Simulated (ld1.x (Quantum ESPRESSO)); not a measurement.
# A TM potential for gallium, from input to tests

Task: generate the file, and judge it by its errors in other configurations, its logarithmic derivatives, its ghosts and its cutoff.

Program: ld1.x (Quantum ESPRESSO) 7.5. Reference atom: LDA (PW92), scalar-relativistic, spherical and spin-unpolarised. All values are calculated.

**1. The atom and the settings**

The settings as typed:

| Quantity | Value |
| --- | --- |
| element | gallium (Ga, Z = 31) |
| type | norm-conserving Troullier–Martins (Kleinman–Bylander form) |
| frozen core | [Ar] 3d10 |
| valence charge | 3 |
| reference configuration | 4s2 4p1 |
| partial waves | 4s (bound): rc 1.30 bohr; 4d channel at -0.1 Ry: rc 2.60 bohr; 4p (bound): rc 2.75 bohr |
| local potential | the p channel |
| core correction | Bessel-smoothed model core inside 1.10 bohr |

The nodes and maxima of the atom's own shells, from an earlier all-electron run, set the scale for the radii.

All-electron outer shells of the reference configuration (LDA (PW92), scalar-relativistic, ld1.x):

| shell | level (eV) | outermost node (bohr) | outermost maximum (bohr) |
| --- | --- | --- | --- |
| 3p | -98.66 | 0.24 | 0.56 |
| 3d | -19.41 | – | 0.53 |
| 4s | -9.17 | 0.81 | 1.87 |
| 4p | -2.73 | 0.87 | 2.53 |

**2. Generation**

Ga.in reads:

```
 &input
   title='Ga', zed=31., rel=1, dft='PW', iswitch=3,
   config='[Ar] 3d10 4s2 4p1 4d-2',
   nld=3, rlderiv=3.00, eminld=-3.0, emaxld=5.0, deld=0.02
 /
 &inputp
   pseudotype=2, tm=.true., lloc=1,
   nlcc=.true., new_core_ps=.true., rcore=1.10,
   file_pseudopw='Ga.UPF', file_wfcaegen='ae.wfc', file_wfcncgen='nc.wfc', file_beta='beta', file_chi='chi'
 /
3
4S  1  0   2.00   0.00  1.30  1.30  0.0
4D  3  2  -2.00  -0.10  2.60  2.60  0.0
4P  2  1   1.00   0.00  2.75  2.75  0.0
 &test
   configts(1)='4s2 4p1'
 /
```

Command:

```sh
ld1.x < Ga.in > Ga.out
```

Output in Ga.out (without the banner and most projector matrices):

```text
     Program LD1 v.7.5
     --------------------------- All-electron run ----------------------------

     Ga
     scalar relativistic calculation

     atomic number is 31.00
     dft =PW   lsd =0 sic =0 latt =0  beta=0.20 tr2=1.0E-14
     Exchange-correlation= PW
                           (   1   4   0   0   0   0   0)
     mesh =1205 r(mesh) = 101.09016 a.u. xmin = -7.00 dx = 0.01250
     1 Ry =  13.60569312 eV, c = 137.03599908

     n l     nl                  e(Ry)          e(Ha)          e(eV)
     1 0     1S 1( 2.00)      -750.4709      -375.2355    -10210.6771
     2 0     2S 1( 2.00)       -92.6127       -46.3063     -1260.0596
     2 1     2P 1( 6.00)       -80.7168       -40.3584     -1098.2081
     3 0     3S 1( 2.00)       -10.8363        -5.4181      -147.4352
     3 1     3P 1( 6.00)        -7.2513        -3.6257       -98.6593
     3 2     3D 1(10.00)        -1.4264        -0.7132       -19.4071
     4 0     4S 1( 2.00)        -0.6740        -0.3370        -9.1703
     4 1     4P 1( 1.00)        -0.2009        -0.1004        -2.7331

     final scf error:  1.6E-15 reached in  29 iterations

     Etot =   -3882.243583 Ry,   -1941.121791 Ha,  -52820.614817 eV

     Ekin =    3946.704062 Ry,    1973.352031 Ha,   53697.644309 eV
     Encl =   -9361.625946 Ry,   -4680.812973 Ha, -127371.409759 eV
     Eh   =    1677.888875 Ry,     838.944438 Ha,   22828.841128 eV
     Exc  =    -145.210573 Ry,     -72.605287 Ha,   -1975.690495 eV

     normalization and overlap integrals

     s(1S/1S) =  1.000000  <r> =   0.0487  <r2> =    0.0032  r(max) =   0.0319
     s(2S/2S) =  1.000000  <r> =   0.2182  <r2> =    0.0562  r(max) =   0.1833
     s(2P/2P) =  1.000000  <r> =   0.1909  <r2> =    0.0447  r(max) =   0.1464
     s(3S/3S) =  1.000000  <r> =   0.6531  <r2> =    0.4929  r(max) =   0.5647
     s(3P/3P) =  1.000000  <r> =   0.6800  <r2> =    0.5460  r(max) =   0.5647
     s(3D/3D) =  1.000000  <r> =   0.8111  <r2> =    0.8645  r(max) =   0.5305
     s(4S/4S) =  1.000000  <r> =   2.3302  <r2> =    6.3244  r(max) =   1.8748
     s(4P/4P) =  1.000000  <r> =   3.3751  <r2> =   13.7520  r(max) =   2.5307

     ------------------------ End of All-electron run ------------------------

     --------------------- Generating NC pseudopotential ---------------------

      Generating local pot.: lloc=1, matching radius rcloc =   2.7500

      Computing core charge for nlcc:

       r > 1.11 : true rho core
      Core charge pseudized with two Bessel functions
      Integrated core pseudo-charge :  15.85

      Wfc   4S  rcut= 1.305  Using Troullier-Martins method

      Wfc   4D  rcut= 2.627  Using Troullier-Martins method

     ------------------- End of pseudopotential generation -------------------

     [... the all-electron block is printed once more ...]


     Computing logarithmic derivative in   2.99601
     Computing logarithmic derivative in   2.99601
     Computing the partial wave expansion
     R is outside the sphere for l=    0 j= 0.00
       no projector for channel:   1
     R is outside the sphere for l=    2 j= 0.00

     ---------------------- Testing the pseudopotential ----------------------

     Ga
     scalar relativistic calculation

     atomic number is 31.00   valence charge is  3.00
     dft =PW   lsd =0 sic =0 latt =0  beta=0.20 tr2=1.0E-14
     mesh =1205 r(mesh) = 101.09016 xmin = -7.00 dx = 0.01250

     n l     nl             e AE (Ry)        e PS (Ry)    De AE-PS (Ry)
     1 0     4S   1( 2.00)       -0.67400       -0.67399       -0.00001
     2 1     4P   1( 1.00)       -0.20088       -0.20088        0.00000

     eps = 4.2E-17  iter =  4

     Etot =   -3882.243583 Ry,   -1941.121791 Ha,  -52820.614817 eV
     Etotps =   -38.875970 Ry,     -19.437985 Ha,    -528.934514 eV

     Ekin =       1.595219 Ry,       0.797610 Ha,      21.704066 eV
     Encl =      -7.015689 Ry,      -3.507844 Ha,     -95.453308 eV
     Ehrt =       3.077540 Ry,       1.538770 Ha,      41.872061 eV
     Ecxc =     -36.397065 Ry,     -18.198532 Ha,    -495.207292 eV
     (Ecc =     -34.483227 Ry,     -17.241613 Ha,    -469.168201 eV)
     Epseu=      -0.135975 Ry,      -0.067988 Ha,      -1.850040 eV

     ---------------------- End of pseudopotential test ----------------------
```

Wall time 1.1 s (1 thread of Neoverse-V2, shared host). (Generation and the later configuration tests together.)

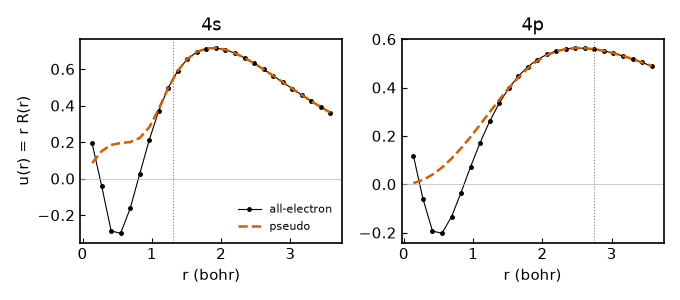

Bound waves of the atom and their pseudo partners (4s, 4p), with the matching radii dotted. The curves join 26 sampled radii, too few to resolve the innermost nodes.

[end of part 1 of 2]
